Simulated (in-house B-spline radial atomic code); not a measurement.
## RPA and GW calculation, with input and output: Fl²⁺

System: Fl²⁺, configuration [Rn] 5f14 6d10 7s2.
Method: RPA, second-order and SOSEX correlation energies and G0W0 (contour deformation) on a scalar-relativistic (spin-free one-electron X2C) mean field, all electrons, B-spline basis (in-house B-spline radial atomic code).

**Summary**

```tsv
quantity	value
outcome	converged
mean-field total energy	−49366.46702 hartree
total energy with exact exchange alone	−49345.70146 hartree
exact exchange energy	−728.68558 hartree
RPA correlation, extrapolated in the angular momentum of the empty orbitals	−11.12054 hartree
RPA correlation, as summed	−10.74417 hartree
direct second-order term	−12.67456 hartree
second-order exchange term	3.01981 hartree
SOSEX term	2.85099 hartree
hardware	1 CPU thread, shared host
wall time	41 s
```

**Notes**

Limits: configuration taken from the isoelectronic series; spin-orbit coupling, Breit and QED terms are absent.

**The input**
```
Z = 114
electrons = 112.0
configuration = [Rn] 5f14 6d10 7s2
hamiltonian = x2c
method = b88,lyp
lmax = 9
rms_radius = 6.103572572549927
spin_polarised = False
box_radius = 17.55
intervals = 68
ion_configuration = [Rn] 5f14 6d10 7s1
```

Launched within a batch (the task file carries these settings):
```bash
python <driver script> task.json out
```

The program writes its results to a structured record and prints no log; tables and figures of this report are taken from that record.

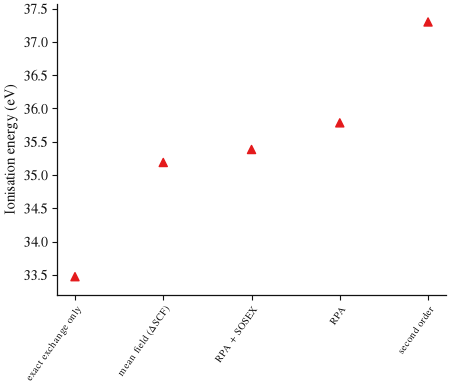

Fig. 1: Ionisation energy of Fl²⁺ ([Rn] 5f¹⁴ 6d¹⁰ 7s² → [Rn] 5f¹⁴ 6d¹⁰ 7s). All-electron spherical atom, scalar X2C, BLYP start, no spin-orbit coupling, Breit or QED terms; computed with a B-spline radial code. Differences of total energies, each species on its own start, beside the G₀W₀ level.

| Method | Ionisation energy (eV) |
| --- | --- |
| mean field (ΔSCF) | 35.19 |
| exact exchange only | 33.47 |
| second order | 37.30 |
| RPA | 35.78 |
| RPA + SOSEX | 35.38 |

The values run from 33.47 eV (exact exchange only) to 37.30 eV (second order).

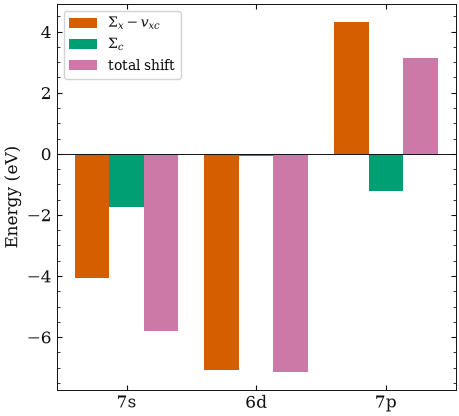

Fig. 2: Parts of the G₀W₀ correction to each level for Fl²⁺ ([Rn] 5f¹⁴ 6d¹⁰ 7s²). The quasi-particle equation is solved at full frequency; levels of low quasi-particle weight Z are left out. Σ columns are in eV, and Σc holds an estimate for the angular momenta beyond the basis. G₀W₀ moves the highest occupied level, 7s, from −30.24 to −36.05 eV (renormalisation factor Z = 0.94). The empty level 7p goes from −16.47 to −13.35 eV.

| Level | Mean field (eV) | Σx − vxc (eV) | Σc (eV) | Z | G₀W₀ (eV) |
| --- | --- | --- | --- | --- | --- |
| 7s | −30.24 | −4.05 | −1.75 | 0.94 | −36.05 |
| 6d | −32.46 | −7.08 | −0.07 | 0.91 | −39.62 |
| 7p | −16.47 | 4.33 | −1.21 | 0.96 | −13.35 |
